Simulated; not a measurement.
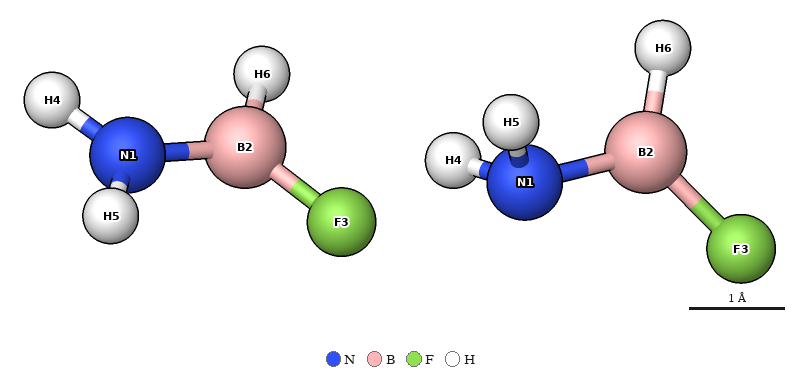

Two geometries of BNH₃F (coarse preliminary run), drawn at one scale. One is the start of a relaxation, the other its converged end. Style: ball-and-stick. Shown at a tilt.

All numbers below come from RKS PBE-D4/def2-SVP. Settings: force threshold 0.03 eV/Å; at most 200 steps.

**Which of the two is the end point?**

The left one is the relaxed one. The start comes from a force field. The largest move after the best rigid fit is that of H5, 0.99 Å. By element the largest moves are H 0.99 Å, F 0.58 Å, N 0.29 Å, B 0.07 Å. Near-neighbour distances that change, for instance: B2–F3 1.437 → 1.348 Å, N1–B2 1.465 → 1.401 Å, N1–H5 1.070 → 1.021 Å, B2–H6 1.177 → 1.218 Å. Among the angles between lasting bonds that change: B2–N1–H4 109.4° → 122.4°, B2–N1–H5 110.1° → 123.1°, H4–N1–H5 104.6° → 114.5°. The energy falls by 1.306 eV in 9 geometry steps. Largest force component: 3.1 eV/Å at the start, 0.03 eV/Å at the end.

The run behind this (6 atoms in its input) took 2.8 s on 2 threads (processor not recorded). The program was a development build.
